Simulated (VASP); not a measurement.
**Ag under a change of volume**

Wanted: the elastic response of Ag to a change of volume, with a fit that predicts a row left out.

Program: VASP 6.6.1. Level of theory: PBEsol; plane waves and PAW (Ag), in the first sound run; inputs show where later runs differ. Results are calculated unless marked as measured.

## 1. The structure

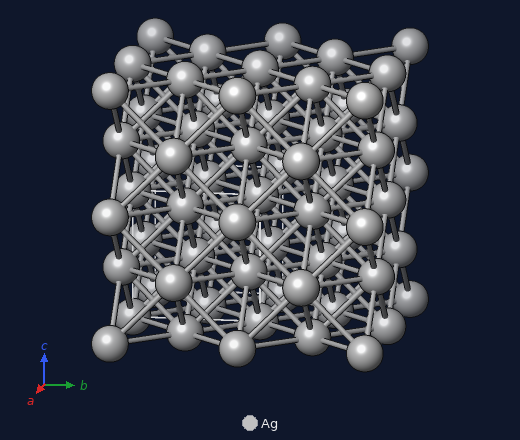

Start, viewed slightly off an axis; silver light grey. 2×2×2 cells are drawn. This picture shows the conventional cell, with its axes. Some periodic images of atoms are drawn too.

## 2. Relax the crystal, PBEsol

The series starts from the cell that this level prefers, so that zero strain is near zero stress.

This step took 2 runs in a row; the last is shown.

Level: PBEsol; plane waves and PAW (Ag).

INCAR

```
SYSTEM = Ag
PREC = Accurate
ENCUT = 450
EDIFF = 1E-07
NELM = 120
ISMEAR = 1
SIGMA = 0.15
LREAL = .FALSE.
ALGO = Normal
GGA = PS
NBANDS = 11
LASPH = .TRUE.
LORBIT = 11
LWAVE = .FALSE.
LCHARG = .FALSE.
KPAR = 8
IBRION = 2
NSW = 40
ISIF = 3
EDIFFG = -0.005
POTIM = 0.4
```

POSCAR

```
Ag
1.0
    0.0000000000      2.0262308355      2.0262308355
    2.0262308355      0.0000000000      2.0262308355
    2.0262308355      2.0262308355      0.0000000000
Ag
1
Direct
    0.0000000000      0.0000000000      0.0000000000
```

KPOINTS

```
Automatic mesh
0
Gamma
25 25 25
0 0 0
```

Potentials, in the order of the species: Ag (PBE family, release 64).

On the command line:

```
$ mpirun -np 8 vasp_std
```

What it wrote:

```text
[banner, memory and clock lines left out]
running    8 mpi-ranks, on    1 nodes
[...]
|                                                                             |
|           W    W    AA    RRRRR   N    N  II  N    N   GGGG   !!!           |
|           W    W   A  A   R    R  NN   N  II  NN   N  G    G  !!!           |
|           W    W  A    A  R    R  N N  N  II  N N  N  G       !!!           |
|           W WW W  AAAAAA  RRRRR   N  N N  II  N  N N  G  GGG   !            |
|           WW  WW  A    A  R   R   N   NN  II  N   NN  G    G                |
|           W    W  A    A  R    R  N    N  II  N    N   GGGG   !!!           |
|                                                                             |
|     For optimal performance we recommend to set                             |
|       NCORE = 2 up to number-of-cores-per-socket                            |
|     NCORE specifies how many cores store one orbital (NPAR=cpu/NCORE).      |
|     This setting can greatly improve the performance of VASP for DFT.       |
[...]
|     You enforced a specific xc type in the INCAR file but a different       |
|     [... a line on the potential file left out ...]
|     I HOPE YOU KNOW WHAT YOU ARE DOING!                                     |
|                                                                             |

 LDA part: xc-table for (Slater+PW92), standard interpolation
 POSCAR, INCAR and KPOINTS ok, starting setup
[...]
entering main loop
       N       E                     dE             d eps       ncg     rms          rms(c)
DAV:   1     0.437617086981E+02    0.43762E+02   -0.51080E+03 10378   0.803E+02
DAV:   2    -0.306193021492E+01   -0.46824E+02   -0.44378E+02 11191   0.185E+02
DAV:   3    -0.366637260111E+01   -0.60444E+00   -0.60408E+00 11333   0.228E+01
DAV:   4    -0.366805776146E+01   -0.16852E-02   -0.16851E-02 10976   0.126E+00
[...]
DAV:  10    -0.330755995979E+01   -0.22431E-05   -0.23078E-06 11116   0.131E-02    0.464E-03
DAV:  11    -0.330755981944E+01    0.14034E-06   -0.80510E-08  7036   0.257E-03    0.510E-04
DAV:  12    -0.330755979353E+01    0.25916E-07   -0.67055E-09  5689   0.741E-04
   1 F= -.33075598E+01 E0= -.33074775E+01  d E =-.330756E+01
[...]
reached required accuracy - stopping structural energy minimisation
```

Elapsed: 4.4 s, on 8 MPI ranks of Intel Xeon 6975P-C (Granite Rapids), shared host; peak memory 1.3 GiB; 30 s of CPU time.

The logs omit lines about the potential files and the build; timing stands in the text.

From OUTCAR (step 2):

```text
  Total       -0.0009354     -0.0009354     -0.0009354     -0.0000000      0.0000000     -0.0000000
  in kB       -0.0900769     -0.0900769     -0.0900769     -0.0000000      0.0000000     -0.0000000
  external PRESSURE =      -0.0900769 kB  Pullay stress =       0.0000000 kB

 POSITION                                       TOTAL-FORCE (eV/Angst)
 -----------------------------------------------------------------------------------
      0.00000      0.00000      0.00000         0.000000      0.000000      0.000000
 -----------------------------------------------------------------------------------
    total drift:                                0.000000     -0.000000      0.000000

  FREE ENERGIE OF THE ION-ELECTRON SYSTEM (eV)
  ---------------------------------------------------
  free  energy   TOTEN  =        -3.3075597935 eV

  energy  without entropy=       -3.3073130168  energy(sigma->0) =       -3.30747753

 reached required accuracy - stopping structural energy minimisation

[... 3 further parts left out ...]
[key lines of the parts left out:]
E-fermi :   8.5716
```

Numbers from this step:

```
energy(sigma→0) of the program : -3.3075 eV
stress, compression positive   : xx, yy, zz -0.01, -0.01, -0.01 GPa
volume                         : 16.638 Å³
ionic steps                    : 1
```

## 3. Relax at fixed volume, PBEsol

One member in full: the volume is scaled by 0.96, and the cell is held.

Level: PBEsol; plane waves and PAW (Ag).

Edit INCAR of step 2 so:

```diff
@@ -15,7 +15,8 @@
 LCHARG = .FALSE.
-KPAR = 8
+KPAR = 2
 IBRION = 2
 NSW = 40
-ISIF = 3
-EDIFFG = -0.005
+ISIF = 2
+EDIFFG = -0.004
 POTIM = 0.4
+MAXMIX = 40
```

POSCAR

```
Ag
1.0
    0.0000000000      1.9988459808      1.9988459808
    1.9988459808      0.0000000000      1.9988459808
    1.9988459808      1.9988459808      0.0000000000
Ag
1
Direct
    0.0000000000      0.0000000000      0.0000000000
```

KPOINTS is that of step 2.

On the command line:

```
$ mpirun -np 2 vasp_std
```

What it wrote:

```text
[banner, memory and clock lines left out]
running    2 mpi-ranks, on    1 nodes
[...]
[... a notice as in an earlier step ...]

 LDA part: xc-table for (Slater+PW92), standard interpolation
 POSCAR, INCAR and KPOINTS ok, starting setup
[...]
entering main loop
       N       E                     dE             d eps       ncg     rms          rms(c)
DAV:   1     0.446187111334E+02    0.44619E+02   -0.51480E+03 10226   0.805E+02
DAV:   2    -0.305915209752E+01   -0.47678E+02   -0.45459E+02 11219   0.188E+02
DAV:   3    -0.366826045509E+01   -0.60911E+00   -0.60878E+00 11324   0.230E+01
DAV:   4    -0.366992587761E+01   -0.16654E-02   -0.16654E-02 11039   0.126E+00
[...]
DAV:  10    -0.329678565730E+01   -0.24595E-05   -0.23514E-06 11197   0.127E-02    0.622E-03
DAV:  11    -0.329678545237E+01    0.20493E-06   -0.98339E-08  7139   0.288E-03    0.472E-04
DAV:  12    -0.329678542441E+01    0.27968E-07   -0.68883E-09  5677   0.763E-04
   1 F= -.32967854E+01 E0= -.32966670E+01  d E =-.329679E+01
[...]
reached required accuracy - stopping structural energy minimisation
```

The job ended after 11 s (2 MPI ranks; peak memory 0.33 GiB; 20 s of CPU time).

Parts of OUTCAR (step 3):

```text
  Total        0.5391017      0.5391017      0.5391017     -0.0000000      0.0000000      0.0000000
  in kB       54.0770908     54.0770908     54.0770908     -0.0000000      0.0000000      0.0000000
  external PRESSURE =      54.0770908 kB  Pullay stress =       0.0000000 kB

 POSITION                                       TOTAL-FORCE (eV/Angst)
 -----------------------------------------------------------------------------------
      0.00000      0.00000      0.00000        -0.000000      0.000000      0.000000
 -----------------------------------------------------------------------------------
    total drift:                                0.000000      0.000000      0.000000

  FREE ENERGIE OF THE ION-ELECTRON SYSTEM (eV)
  ---------------------------------------------------
  free  energy   TOTEN  =        -3.2967854244 eV

  energy  without entropy=       -3.2964300677  energy(sigma->0) =       -3.29666697

[... 2 parts as in an earlier step ...]

[... 2 further parts left out ...]
[key lines of the parts left out:]
E-fermi :   9.1863
```

Numbers from this step:

| Item | Value |
| --- | --- |
| energy(sigma→0) of the program | -3.2967 eV |
| stress, compression positive | xx, yy, zz 5.41, 5.41, 5.41 GPa |
| ionic steps | 1 |

## 4. The table

The other members went through these steps as far as the tables show, with the same cutoff and, step by step, the same mesh; 9 runs are not shown. The session took 0.084 core hours (wall time by ranks) on a shared machine.

```csv
volume over the relaxed volume,volume (Å³/atom),pressure (GPa),energy above the unstrained row (meV/atom)
0.940,15.640,8.705,25.443
0.960,15.972,5.408,10.811
0.980,16.305,2.519,2.594
0.990,16.471,1.212,0.639
1,16.638,-0.009,0.000
1.010,16.804,?,?
1.020,16.971,-2.217,2.328
1.040,17.303,-4.149,8.960
1.060,17.636,-5.816,19.330
```

## 5. Stress from the known rows

A least-squares cubic through the 8 rows shown, with u the logarithm of the volume ratio: pressure = − 410.8 u³ + 341.2 u² − 118.2 u − 0.01032 (GPa), r.m.s. residual 0.0022 GPa.

At u = 0.009950 this predicts -1.153 GPa.

## 6. The withheld row

The calculation gives -1.150 GPa, so the prediction is 0.003 GPa too low.

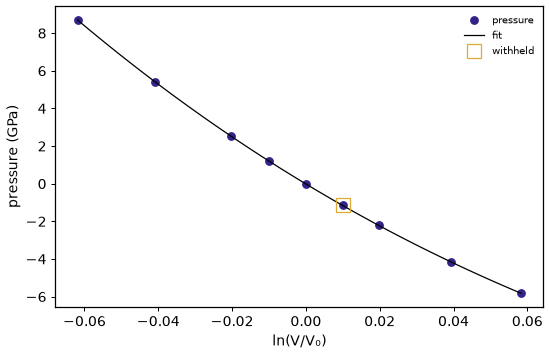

The rows, the fit and the withheld row.

A cubic of the pressure in ln(V/V₀) through all rows has the slope −B at V₀: B = 118 GPa, and its curvature gives B′ = 5.8.

## 7. Results

```
error of the predicted pressure : -0.003 GPa
bulk modulus                    : 118 GPa
```

In words: These are static values: temperature and zero-point motion are left out. In a metal the slopes also depend on mesh and smearing, which were held through the series.

[Lines on the potential files, build, host, timing and source positions are cut from VASP's logs without a mark.]

[Logs are printed without paths, hosts, clocks, repeated set-up lines and the standing remarks that a program may print on its own settings, such as how far it seeks lower states.]

[Hosts, paths, dates, database ids (printed as entryN), source tags and the programs' standing remarks are cut or masked in the printed files.]

[In band tables of VASP the shares of atoms and orbitals are scaled to a sum of 1 inside the atoms' spheres.]
